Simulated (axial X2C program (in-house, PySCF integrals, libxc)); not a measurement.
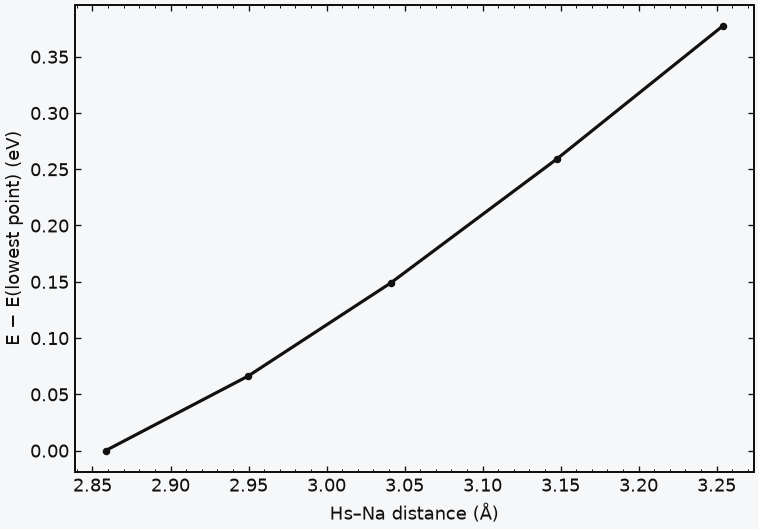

Energy at 5 bond lengths, for one set of occupations held fixed; the line joins the points. The lowest point is at 2.86 Å, the end of the range, so no minimum is bracketed. The lowest point lies 0.48 eV below Hs + Na.

**Relativistic diatomic calculation for HsNa**

- system: HsNa, single determinant with M_S = 3/2 and |Λ| = 0 (not the lowest found).
- method: PBE0, spin-free X2C-1e, Hs dyall-cv3z, Na dyall-cv3z (cores contracted) (axial X2C program (in-house, PySCF integrals, libxc))

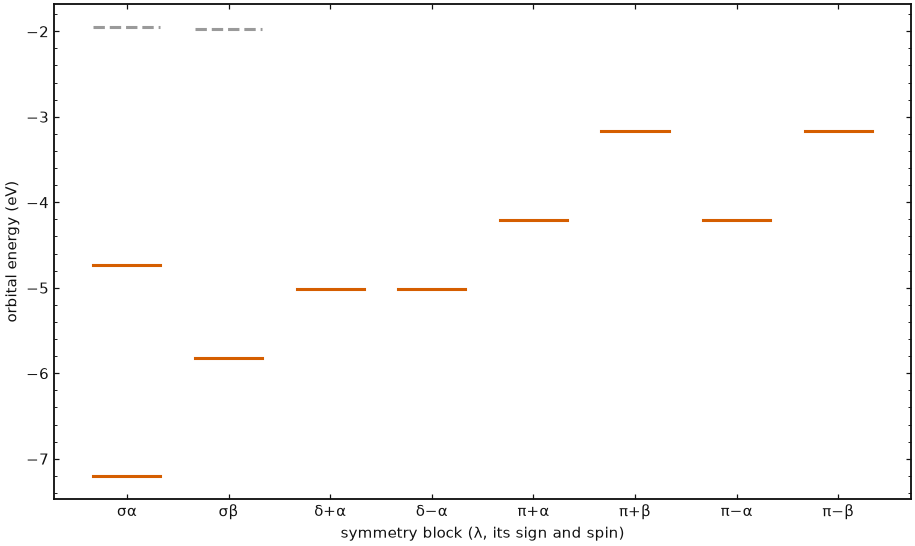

Orbital energies near the frontier at 3.04 Å, filled (solid) and empty (dashed); a label such as π−α means λ = −1 and α spin. The highest filled orbital (π+β; 93 % Hs d, 5 % Na p) lies at −3.17 eV, the lowest empty one (σβ; 56 % Na s, 20 % Na p) at −1.97 eV.

These pictures come from the run below.

## The input
```
{"zs": [108, 11], "q": 0, "bas": ["dyall-cv3z", "dyall-cv3z"], "levels": ["PBE0", "HF", "PBE50"], "cc": true, "r0": 2.89, "thr": -1.0, "nmax": 90, "npts": 10, "nst": 2, "ntry": 6}
```

The line is the task of a batch: nuclear charges, charge, bases, the levels to run, a first guess of the distance and further settings. This report covers PBE0 without spin-orbit coupling. The log is that of the reference distance 3.041 Å.

The run was one of a batch that the task file lists, launched with:
```bash
python <driver script> task.json out
```

## Log
```
spin-free X2C-1e  PBE0
basis functions 293  fitting functions 1265  grid points 5088
iter        total energy     max residual
   1     -42777.965311323     5.01e+00
   2     -42778.029016782     1.79e-03
   3     -42778.028953170     1.94e-03
   4     -42778.029062142     4.20e-04
   5     -42778.029063667     3.19e-04
   6     -42778.029064370     8.75e-05
   7     -42778.029064656     9.73e-06
   8     -42778.029064660     6.70e-06
   9     -42778.029064662     3.34e-06
  10     -42778.029064664     1.87e-06
converged
one-electron -58088.91294253  Coulomb 15784.06242766  exact exchange -166.66042153  xc functional -513.24700909  nuclear repulsion 206.72888082
```

## The points of the curve

| R (Å) | E (hartree) | dipole (D; origin at the first atom, positive when the second is positive) | highest filled (eV) | lowest empty (eV) |
| --- | --- | --- | --- | --- |
| 2.858 | −42778.034533 | 7.22 | −3.29 | −1.84 |
| 2.950 | −42778.032100 | 7.55 | −3.23 | −1.91 |
| 3.041 | −42778.029065 | 7.87 | −3.17 | −1.97 |
| 3.147 | −42778.025020 | 8.25 | −3.11 | −2.05 |
| 3.254 | −42778.020670 | 8.61 | −3.07 | −2.14 |

## Key numbers

```tsv
quantity	value
outcome	converged
largest ⟨S²⟩ along the curve	3.79
hardware	1 CPU thread, shared host
wall time	7.6 s
```

## Remarks

Caveats: 5 of the 10 points asked for were kept.
